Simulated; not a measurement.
**Run report: C$_{2}$H$_{6}$Zn, single-point calculation**

- system: C$_{2}$H$_{6}$Zn, multiplicity 3, SMILES [CH3][Zn][CH3]
- method: r2SCAN0/6-31G*, UKS

The run did not end well. The geometry is that of the parent species in another charge or spin state. The geometry comes from this level: PBE0-D4/def2-TZVP.

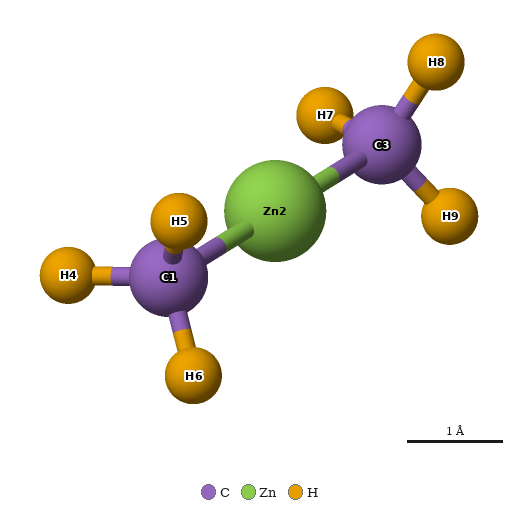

Fig. 1: The structure as given in the input (ball-and-stick view, seen at a tilt; atoms are numbered from 1 in the order of the input). Sticks mark near contacts. Bond lengths as drawn: C–H 1.09 Å and C–Zn 1.94 Å.

What the run reported:

| quantity | value |
| --- | --- |
| outcome | stopped at the time limit |
| hardware | 1 thread of Intel Xeon @ 2.50GHz (Skylake/Cascade Lake), 192 GiB of memory available, shared host |
| wall time | 4.8 min |
| peak memory | 0.34 GiB |

What went wrong:

The run was cut off by its time limit, so the output is incomplete.

Input:
```yaml
basis:
  gaussian: {orbitals: "6-31G*"}
crystal:
  periodic: [false, false, false]
  atoms:
    - {symbol: C, position_ang: [-0.934300, 1.300600, -1.087000]}
    - {symbol: Zn, position_ang: [0.010100, -0.005000, -0.002000]}
    - {symbol: C, position_ang: [0.954000, -1.310800, 1.083200]}
    - {symbol: H, position_ang: [-1.806900, 0.853700, -1.571000]}
    - {symbol: H, position_ang: [-0.287700, 1.703200, -1.871400]}
    - {symbol: H, position_ang: [-1.283400, 2.139700, -0.479300]}
    - {symbol: H, position_ang: [0.467300, -2.288700, 1.035600]}
    - {symbol: H, position_ang: [1.985500, -1.434900, 0.742600]}
    - {symbol: H, position_ang: [0.983900, -1.004000, 2.132200]}
magnetization: {spin_polarized: true, initial_magnetization: 2}
hamiltonian: {xc: {name: r2SCAN0, parameters: {a: 0.2}}}
```

Launched with:
```bash
dft run input.yaml --threads 1 --pin off --max-ram 2610MiB --events-out events.jsonl --progress --plain --runs-dir runs
```

Log:
```
Functional definition: r2SCAN0
  name "r2SCAN0"
  parameter a = 0.25
  parameter k0 = 0.174
  parameter k1 = 0.065
  parameter a1 = 4.9479
  exchange = (1 - a)*r2scan_x(k0 = k0, k1 = k1, a1 = a1) + a*exact_x
  correlation = r2scan_c
  with a = 0.2 from the input
801 factors; integrals over basis functions are off by at most 6.4e-4 eV
mean field evaluation 1: about -50560.2762 eV, gradient 5.9e1 eV
mean field evaluation 2: about -50548.3145 eV, gradient 9.1e1 eV
mean field evaluation 4: about -50574.0927 eV, gradient 5.9e0 eV
mean field evaluation 8: about -50574.3520 eV, gradient 1.9e-1 eV
mean field evaluation 16: about -50574.3526 eV, gradient 3.1e-3 eV
mean field evaluation 32: about -50574.3445 eV, gradient 1.7e0 eV
mean field evaluation 64: about -50574.3529 eV, gradient 9.0e-3 eV
mean field evaluation 96: about -50574.3528 eV, gradient 1.5e-4 eV
mean field evaluation 128: about -50574.2649 eV, gradient 1.5e-1 eV
mean field evaluation 160: about -50574.2884 eV, gradient 4.5e-3 eV
```
